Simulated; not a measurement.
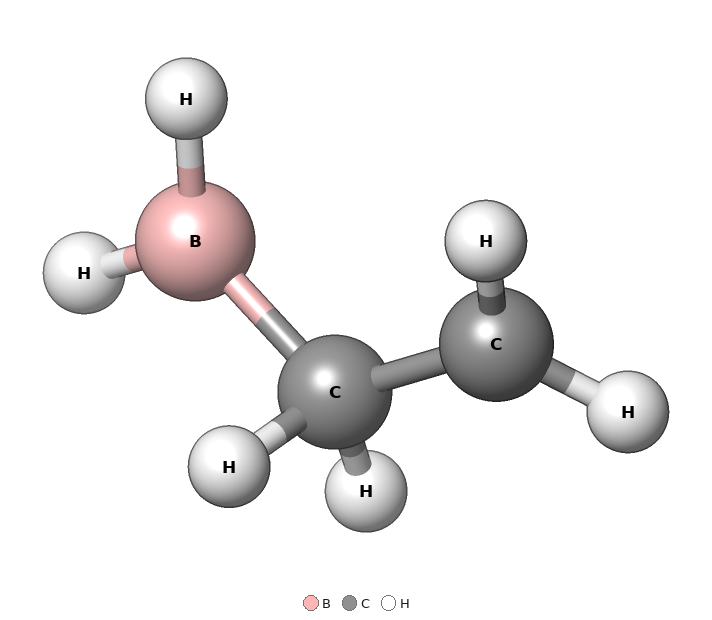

Rendered structure (ball-and-stick style).

State: neutral, doublet. The computed structure is the end point of a PBE0-D4/def2-TZVP optimisation. No frequency run is at hand to confirm it as a minimum.

What does the picture show?

It has 9 atoms: 2 carbon, 6 hydrogen and 1 boron (C₂H₆B). As SMILES it reads `BC[CH2]`. It has no ring. Among its groups: B–H bond. The point group is C1. It is an open-shell species. Coordination, clear cases only: 1 B trigonal planar; 1 C trigonal planar.

The PBE0-D4/def2-TZVP relaxation behind this (9 atoms in its input) needed 35 s of wall time on 2 threads of Arm Neoverse V2. The host was shared with other jobs. The program was a development build.
